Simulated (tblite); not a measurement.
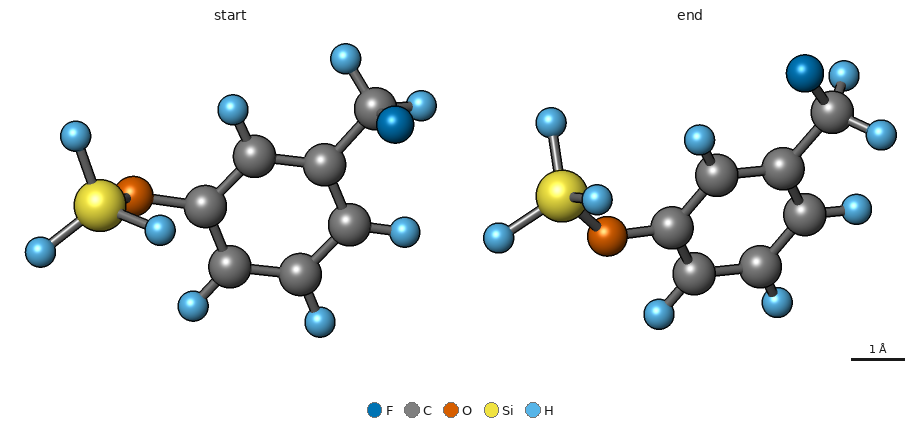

The structure of C$_{7}$H$_{9}$FOSi before (left) and after (right) a relaxation, at one scale.

The picture is a ball-and-stick view, seen at a tilt.

All numbers below come from tblite 0.8.0, GFN2-xTB geometry optimisation, gas phase. 

Summarise the run.

Answer. Over 210 geometry steps the energy falls by 52.1 kJ/mol. The largest move after the best rigid fit is that of the F atom, 1.38 Å. By element the largest moves are F 1.38 Å, H 1.27 Å, O 0.98 Å, C 0.52 Å, Si 0.20 Å. Among the contacts that change: O–Si 1.743 → 1.628 Å, C–O 1.414 → 1.345 Å, H–Si 1.483 → 1.463 Å, C–H 1.097 → 1.080 Å. Among the angles between lasting bonds that change: C–O–Si 120.3° → 134.1°, O–Si–H 111.1° → 98.5°, O–Si–H 104.3° → 111.0°. Among other motions, torsion angles change about C–C by about 90°, C–O by about 75°, O–Si by about 55°.

The GFN2-xTB geometry optimisation behind this (19 atoms in its input) took 1.8 s on one thread of Arm Neoverse V1, with a peak memory of 0.18 GiB. The host was shared, so the time is rough.
